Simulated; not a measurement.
# Calculations on GaHCl₃

**1. Relaxation**

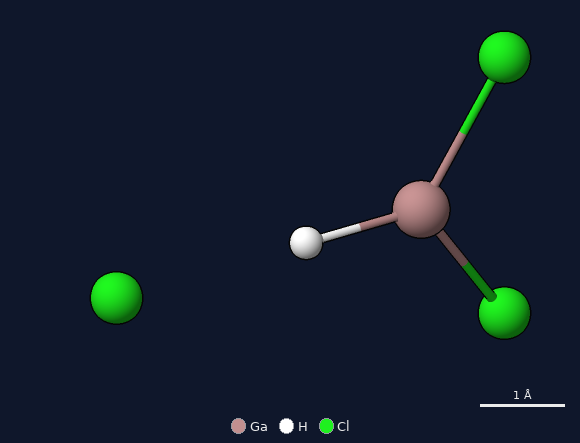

GaHCl₃ (multiplicity 2), before the relaxation. A ball-and-stick model, seen at a tilt.

The run was meant to prepare an end point of a later path (reaction) calculation, from a guessed geometry; whether the relaxed structure still is that end point isn't judged here.

These are results of UHF/def2-SVP, not measurements.

The input:
```yaml
crystal:
  periodic: [false, false, false]
  atoms:
    - { symbol: Ga, position_ang: [0.0, 0.0, -0.074025] }
    - { symbol: H, position_ang: [0.0, 0.0, 1.488577] }
    - { symbol: Cl, position_ang: [1.822361, 0.0, -1.204158] }
    - { symbol: Cl, position_ang: [-1.822361, 0.0, -1.204158] }
    - { symbol: Cl, position_ang: [0.0, 0.0, 4.063764] }
magnetization:
  spin_polarized: true
  initial_magnetization: 1
basis:
  gaussian: { orbitals: def2-SVP }
hamiltonian:
  xc: hf
relax:
  f_tol: 0.03
  max_steps: 50
```

Command:
```bash
dft run input.yaml --threads 2 --pin off --max-ram 3072MiB --backend cpu --events-out ev --progress --plain --runs-dir out
```

> What does the optimiser find from here?

The energy falls by 5.38 kJ/mol in 8 geometry steps. The largest force component goes from 0.37 to 0.011 eV/Å. The forces were under the threshold at step 3 (counted from 0), but the run went on from there. The atom that moves furthest after the best rigid fit is Cl5 (0.74 Å). By element the largest moves are Cl 0.74 Å, H 0.19 Å, Ga 0.18 Å. Some distances before and after: Ga1–H2 1.563 → 1.545 Å.

The structure at the end:

```xyz
5

Ga    0.0000    0.0000   -0.2498
H     0.0000    0.0000    1.2956
Cl    1.8184    0.0000   -1.3914
Cl   -1.8184    0.0000   -1.3914
Cl    0.0000    0.0000    4.8070
```

After the run, drawn alike:

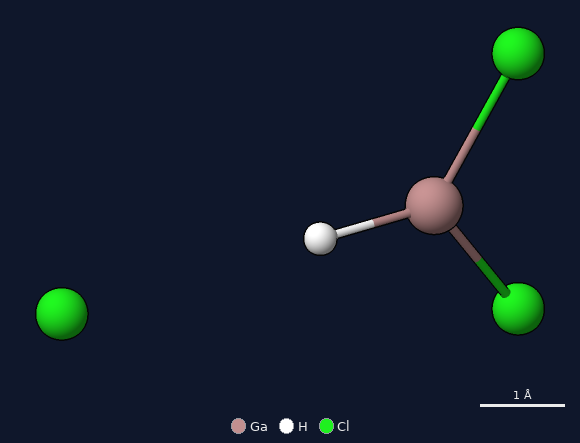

Limits of the set-up: the start holds two separate molecules, 2.6 Å apart at their closest, whose relative position is a soft coordinate and is computed without a dispersion correction; Hartree-Fock leaves out electron correlation.

**2. Relaxation**

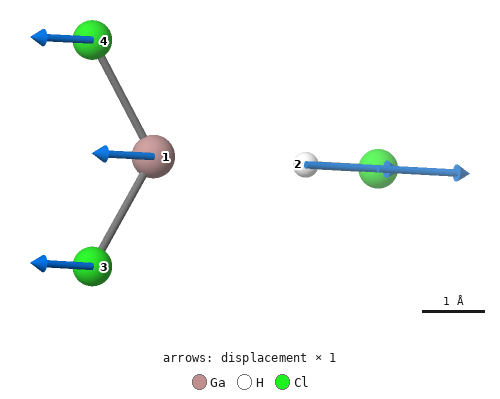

A relaxation of GaHCl3 (multiplicity 2). The starting structure is drawn; blue arrows show the displacements, at their true length. The two geometries are superimposed by the best rigid fit.

Style: ball-and-stick. Shown from a free direction.

The run was meant to prepare an end point of a later path (reaction) calculation, from a guessed geometry; whether the relaxed structure still is that end point isn't judged here.

These are results of UHF/def2-SVP, not measurements.

Input file:
```yaml
crystal:
  periodic: [false, false, false]
  atoms:
    - { symbol: Ga, position_ang: [0.0, 0.0, -0.316085] }
    - { symbol: H, position_ang: [1.0e-06, 1.0e-06, 2.459517] }
    - { symbol: Cl, position_ang: [1.858162, 0.0, -1.427186] }
    - { symbol: Cl, position_ang: [-1.858162, 0.0, -1.427186] }
    - { symbol: Cl, position_ang: [0.0, -1.0e-06, 3.78094] }
magnetization:
  spin_polarized: true
  initial_magnetization: 1
basis:
  gaussian: { orbitals: def2-SVP }
hamiltonian:
  xc: hf
relax:
  f_tol: 0.03
  max_steps: 50
output:
  orbitals: {}
```

Run as
```bash
dft run input.yaml --threads 2 --pin off --max-ram 3072MiB --backend cpu --events-out ev --progress --plain --runs-dir out
```

What did the optimiser do to the structure, and how much energy did it gain?

H2 moves most after the best rigid fit: 1.72 Å. Largest moves by element: H 1.72 Å, Cl 1.67 Å, Ga 1.12 Å. Near-neighbour distances that change, for instance: H2–Cl5 1.321 → 1.271 Å. Over 9 geometry steps the energy falls by 3.02 kcal/mol. Largest force component: 1.6 eV/Å at the start, 0.0053 eV/Å at the end. The forces were under the threshold at step 4 (counted from 0), but the run went on from there. Cost: 10 s on 2 threads of Intel(R) Xeon(R) 6975P-C (Granite Rapids), with other jobs on the host, peak memory 0.3 GiB.

Limits of the set-up: the start holds two separate molecules, 2.8 Å apart at their closest, whose relative position is a soft coordinate and is computed without a dispersion correction; Hartree-Fock leaves out electron correlation.

**3. Path**

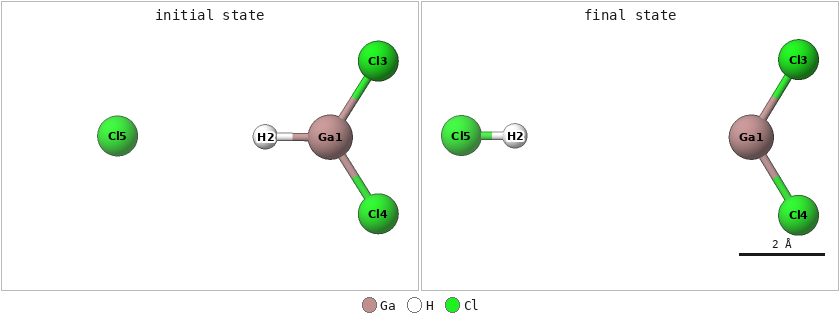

The two relaxed end points of a path for GaHCl3 (multiplicity 2), made up at the start of GaHCl$_{2}$ and Cl. A ball-and-stick model, seen at a tilt.

Method: UHF/def2-SVP.

Settings: 7 movable images; climbing image; force threshold 0.03 eV/Å; iteration limit 60.

Start:
```xyz
5

Ga    0.0000    0.0000   -0.2498
H     0.0000    0.0000    1.2956
Cl    1.8184    0.0000   -1.3914
Cl   -1.8184    0.0000   -1.3914
Cl    0.0000    0.0000    4.8070
```

End:
```xyz
5

Ga    0.0000    0.0000   -1.4394
H     0.0001    0.0002    4.1814
Cl    1.8535    0.0000   -2.5623
Cl   -1.8536    0.0000   -2.5623
Cl    0.0000   -0.0001    5.4526
```

Predict the minimum-energy path and its barrier.

The energy climbs by 9.9 kcal/mol to image 2 and then falls by 20.7 kcal/mol, so the end point sits at −10.8 kcal/mol. A hydrogen atom shifts from one atom to another. Breaking: Ga1–H2 (1.55 → 1.69 at the top → 5.62 Å). Forming: H2–Cl5 (3.51 → 1.65 at the top → 1.27 Å). The band converged in 15 iterations. The largest component of the band force went from 5.1 to 0.017 eV/Å. The climbing image converged on the top of the path. Its vibrational analysis gives one imaginary mode (1374i cm⁻¹), as a transition state must have.

Energies of the converged images:

| image | path (Å) | E (kcal/mol) |
| --- | --- | --- |
| 0 | 0.00 | 0.0 |
| 1 | 0.80 | 1.1 |
| 2 | 1.61 | 9.9 |
| 3 | 2.30 | -6.6 |
| 4 | 3.00 | -9.7 |
| 5 | 3.70 | -10.4 |
| 6 | 4.40 | -10.6 |
| 7 | 5.10 | -10.7 |
| 8 | 5.79 | -10.8 |

The geometry at the top of the path:

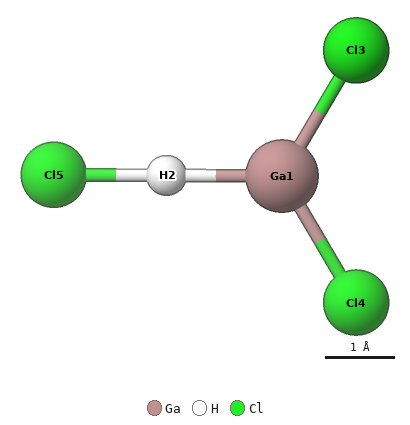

Limits of the set-up: the start holds two separate molecules, 3.5 Å apart at their closest, whose relative position is a soft coordinate and is computed without a dispersion correction; Hartree-Fock leaves out electron correlation.

Cost: 2.5 min on 2 threads of Intel(R) Xeon(R) 6975P-C (Granite Rapids) (shared host), peak memory 0.44 GiB.
